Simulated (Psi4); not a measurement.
Excited-state calculation of SiHSF2 (part 1 of 2)

System: SiHSF2, multiplicity 2.
Method: TDHF/6-311+G**, UHF (Psi4 1.11).

The geometry comes from this level: PBE0-D4/def2-TZVP.

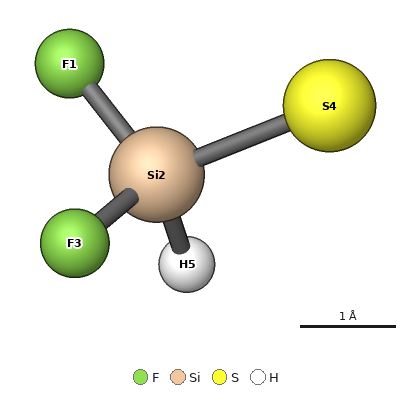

*The structure as given in the input (ball-and-stick view, seen at a tilt; atoms are numbered from 1 in the order of the input).*

Bond lengths as drawn: F–Si 1.58 Å, H–Si 1.47 Å and S–Si 2.10 Å.

### Summary

- outcome: converged
- total energy: −886.126165 hartree
- basis functions: 110
- ⟨S²⟩: 0.757
- dipole moment: 1.51 D
- lowest excitation: 0.16 eV
- hardware: 1 thread of Intel Xeon @ 2.50GHz (Skylake/Cascade Lake), 16 GiB of memory available, shared host
- wall time: 34 s
- peak memory: 0.29 GiB

### Notes

Settings chosen away from the usual ones: ints_tolerance set to 1e-10; screening set to density.

### Input file (f2hssi.dat)
```python
memory 1600 MB

molecule system {
  0 2
  F     -0.294700    -0.440200     1.515400
  Si     0.087400     0.010000     0.046800
  F      0.080600     1.592500     0.075600
  S     -1.256200    -0.752800    -1.380300
  H      1.432800    -0.483300    -0.298900
  symmetry c1
}

set basis 6-311+G**
set reference uhf
set scf_type disk_df
set save_jk true
set ints_tolerance 1e-10
set screening density

from psi4.driver.procrouting.response.scf_response import tdscf_excitations
energy_value, wavefunction = energy('hf', return_wfn=True)
states = tdscf_excitations(wavefunction, states=8, tda=False)
```

Run as:
```bash
psi4 -n 1 f2hssi.dat f2hssi.out
```

### Log
```
Psi4 1.11 release

   => Loading Basis Set <=

    Name: 6-311+G**
    Role: ORBITAL
    Keyword: BASIS

         ---------------------------------------------------------
                                   SCF
                              UHF Reference
                        1 Threads,   1525 MiB Core
         ---------------------------------------------------------

  ==> Geometry <==

    Molecular point group: c1
    Full point group: C1

    Geometry (in Angstrom), charge = 0, multiplicity = 2:

       Center              X                  Y                   Z               Mass
    ------------   -----------------  -----------------  -----------------  -----------------
         F            0.112982661279    -0.416107626523     1.645728814335    18.998403162730
         SI           0.495082661279     0.034092373477     0.177128814335    27.976926534650
         F            0.488282661279     1.616592373477     0.205928814335    18.998403162730
         S           -0.848517338721    -0.728707626523    -1.249971185665    31.972071174400
         H            1.840482661279    -0.459207626523    -0.168571185665     1.007825032230

  Running in c1 symmetry.

  Rotational constants: A =      0.24102  B =      0.11159  C =      0.08359 [cm^-1]
  Rotational constants: A =   7225.48102  B =   3345.39586  C =   2505.82078 [MHz]
  Nuclear repulsion =  219.048892368938851

  Charge       = 0
  Multiplicity = 2
  Electrons    = 49
  Nalpha       = 25
  Nbeta        = 24

  ==> Algorithm <==

  SCF Algorithm Type is DISK_DF.
  DIIS enabled.
  MOM disabled.
  Fractional occupation disabled.
  Guess Type is SAD.
  Energy threshold   = 1.00e-06
  Density threshold  = 1.00e-06
  Integral threshold = 1.00e-10

  ==> Primary Basis <==

  Basis Set: 6-311+G**
    Blend: 6-311+G**
    Number of shells: 52
    Number of basis functions: 110
    Number of Cartesian functions: 114
    Spherical Harmonics?: true
    Max angular momentum: 2

   => Loading Basis Set <=

    Name: (6-311+G** AUX)
    Role: JKFIT
    Keyword: DF_BASIS_SCF

  ==> Integral Setup <==

  ==> DiskDFJK: Density-Fitted J/K Matrices <==

    J tasked:                  Yes
    K tasked:                  Yes
    wK tasked:                  No
    Integrals threads:           1
    Memory [MiB]:             1144
    Algorithm:                Core
    Integral Cache:           NONE
    Schwarz Cutoff:          1E-10
    Fitting Condition:       1E-10

   => Auxiliary Basis Set <=

  Basis Set: (6-311+G** AUX)
    Blend: HEAVY-AUG-CC-PVTZ-JKFIT
    Number of shells: 154
    Number of basis functions: 530
    Number of Cartesian functions: 657
    Spherical Harmonics?: true
    Max angular momentum: 4

  Minimum eigenvalue in the overlap matrix is 1.6086916857E-03.
  Reciprocal condition number of the overlap matrix is 2.3226865227E-04.
    Using symmetric orthogonalization.

  ==> Pre-Iterations <==

  SCF Guess: Superposition of Atomic Densities via on-the-fly atomic UHF (no occupation information).

   -------------------------
    Irrep   Nso     Nmo
   -------------------------
     A        110     110
   -------------------------
    Total     110     110
   -------------------------

  ==> Iterations <==

                           Total Energy        Delta E     RMS |[F,P]|

   @DF-UHF iter SAD:  -885.19741265329662   -8.85197e+02   0.00000e+00
   @DF-UHF iter   1:  -886.02952169649461   -8.32109e-01   4.51018e-03 DIIS/ADIIS
   @DF-UHF iter   2:  -886.09727280979325   -6.77511e-02   2.71988e-03 DIIS/ADIIS
   @DF-UHF iter   3:  -886.12295870196817   -2.56859e-02   3.90583e-04 DIIS/ADIIS
   @DF-UHF iter   4:  -886.12513741483167   -2.17871e-03   1.45209e-04 DIIS/ADIIS
   @DF-UHF iter   5:  -886.12572608978076   -5.88675e-04   7.23165e-05 DIIS
   @DF-UHF iter   6:  -886.12595498967914   -2.28900e-04   4.69060e-05 DIIS
   @DF-UHF iter   7:  -886.12609228414181   -1.37294e-04   2.74772e-05 DIIS
   @DF-UHF iter   8:  -886.12615392263820   -6.16385e-05   1.20841e-05 DIIS
   @DF-UHF iter   9:  -886.12616404381697   -1.01212e-05   4.23521e-06 DIIS
   @DF-UHF iter  10:  -886.12616496818930   -9.24372e-07   1.28204e-06 DIIS
   @DF-UHF iter  11:  -886.12616501226501   -4.40757e-08   5.01797e-07 DIIS
  Energy and wave function converged.

  ==> Post-Iterations <==

   @Spin Contamination Metric:   7.427849046E-03
   @S^2 Expected:                7.500000000E-01
   @S^2 Observed:                7.574278490E-01
   @S   Expected:                5.000000000E-01
   @S   Observed:                5.000000000E-01

    Orbital Energies [Eh]
    ---------------------

    Alpha Occupied:

       1A    -92.003890     2A    -68.902055     3A    -26.317414
       4A    -26.317376     5A     -9.006892     6A     -6.703202
       7A     -6.685113     8A     -6.683114     9A     -6.239935
      10A     -4.348991    11A     -4.348009    12A     -4.346646
      13A     -1.633888    14A     -1.613036    15A     -1.013181
      16A     -0.810628    17A     -0.738719    18A     -0.721918
      19A     -0.710281    20A     -0.681908    21A     -0.663312
      22A     -0.602404    23A     -0.502718    24A     -0.484054
      25A     -0.432327

    Alpha Virtual:

      26A      0.057614    27A      0.068132    28A      0.073964
      29A      0.074606    30A      0.107276    31A      0.110877
      32A      0.112907    33A      0.160274    34A      0.168849
      35A      0.184233    36A      0.193056    37A      0.225600
      38A      0.319883    39A      0.332671    40A      0.343757
      41A      0.357310    42A      0.377184    43A      0.390518
      44A      0.408041    45A      0.419659    46A      0.431113
      47A      0.439477    48A      0.443953    49A      0.458441
      50A      0.487085    51A      0.529379    52A      0.557214
      53A      0.680023    54A      0.753914    55A      0.787123
      56A      0.850763    57A      0.911389    58A      0.979022
      59A      0.984832    60A      1.040094    61A      1.078583
      62A      1.118348    63A      1.234639    64A      1.351120
      65A      1.421125    66A      1.422855    67A      1.526747
      68A      1.544703    69A      1.605346    70A      1.613351
      71A      1.638766    72A      1.666425    73A      1.668033
      74A      1.781760    75A      1.784341    76A      1.932893
      77A      1.962703    78A      2.127159    79A      2.243234
      80A      2.278929    81A      2.309855    82A      2.925330
      83A      4.183905    84A      4.185793    85A      4.192314
      86A      4.194597    87A      4.201401    88A      4.254549
      89A      4.260383    90A      4.343844    91A      4.520968
      92A      4.697023    93A      6.152909    94A      6.895490
      95A      6.900838    96A      6.945825    97A      6.968472
      98A      6.986677    99A      7.015408   100A      8.355844
     101A     12.165676   102A     12.268660   103A     12.286810
     104A     18.338468   105A     18.361052   106A     18.449654
     107A     68.740706   108A     68.755725   109A    143.890059
     110A    192.216086

    Beta Occupied:

       1A    -91.994396     2A    -68.902386     3A    -26.317402
       4A    -26.317363     5A     -8.997543     6A     -6.680128
       7A     -6.677811     8A     -6.662951     9A     -6.240399
      10A     -4.349271    11A     -4.348593    12A     -4.347175
      13A     -1.633754    14A     -1.612929    15A     -0.924904
      16A     -0.801912    17A     -0.738575    18A     -0.720169
      19A     -0.707342    20A     -0.681935    21A     -0.663214
      22A     -0.590059    23A     -0.481122    24A     -0.407017

    Beta Virtual:

      25A     -0.038733    26A      0.059483    27A      0.069132
      28A      0.075006    29A      0.079492    30A      0.109102
      31A      0.113121    32A      0.118726    33A      0.161068
      34A      0.178643    35A      0.198326    36A      0.204232
      37A      0.234297    38A      0.320591    39A      0.338704
      40A      0.347089    41A      0.358215    42A      0.379134
      43A      0.393711    44A      0.408388    45A      0.431367
      46A      0.439037    47A      0.444841    48A      0.463273
      49A      0.469144    50A      0.496902    51A      0.533159
      52A      0.561206    53A      0.685915    54A      0.754828
      55A      0.799061    56A      0.862339    57A      0.937708
      58A      1.050990    59A      1.060094    60A      1.085057
      61A      1.086962    62A      1.141633    63A      1.235873
      64A      1.361351    65A      1.423034    66A      1.424571
      67A      1.531592    68A      1.545109    69A      1.605775
      70A      1.613789    71A      1.643476    72A      1.668206
      73A      1.668434    74A      1.785900    75A      1.787775
      76A      1.971786    77A      1.991000    78A      2.135535
      79A      2.243880    80A      2.279914    81A      2.312393
      82A      2.927624    83A      4.183871    84A      4.185781
      85A      4.192322    86A      4.194517    87A      4.201326
      88A      4.254559    89A      4.260572    90A      4.343895
      91A      4.521097    92A      4.697129    93A      6.152619
      94A      6.895546    95A      6.900811    96A      6.945709
      97A      6.968521    98A      6.986655    99A      7.015606
     100A      8.370352   101A     12.165226   102A     12.268461
     103A     12.286639   104A     18.365638   105A     18.374062
     106A     18.453867   107A     68.740719   108A     68.755737
     109A    143.889798   110A    192.221327

    Final Occupation by Irrep:
              A
    DOCC [    24 ]
    SOCC [     1 ]
    NA   [    25 ]
    NB   [    24 ]

  @DF-UHF Final Energy:  -886.12616501226501

   => Energetics <=

    Nuclear Repulsion Energy =            219.0488923689388514
    One-Electron Energy =               -1666.0407429612373562
    Two-Electron Energy =                 560.8656855800335279
    Total Energy =                       -886.1261650122650053

  UHF NO Occupations:
  HONO-2 :   23  A 1.9997784
  HONO-1 :   24  A 1.9967688
  HONO-0 :   25  A 1.0000000
  LUNO+0 :   26  A 0.0032312
  LUNO+1 :   27  A 0.0002216
  LUNO+2 :   28  A 0.0001736
  LUNO+3 :   29  A 0.0000874

Computation Completed

Properties will be evaluated at   0.000000,   0.000000,   0.000000 [a0]

Properties computed using the SCF density matrix

 Multipole Moments:

 ------------------------------------------------------------------------------------
     Multipole            Electronic (a.u.)      Nuclear  (a.u.)        Total (a.u.)
 ------------------------------------------------------------------------------------

 L = 1.  Multiply by 2.5417464519 to convert [e a0] to [Debye]
 Dipole X            :         -0.8237213            1.1465921            0.3228708
 Dipole Y            :          1.2538262           -1.5814621           -0.3276359
 Dipole Z            :          1.5551890           -1.9339232           -0.3787342
 Magnitude           :                                                    0.5958443

 ------------------------------------------------------------------------------------

	total time  =          3 seconds =       0.05 minutes
```
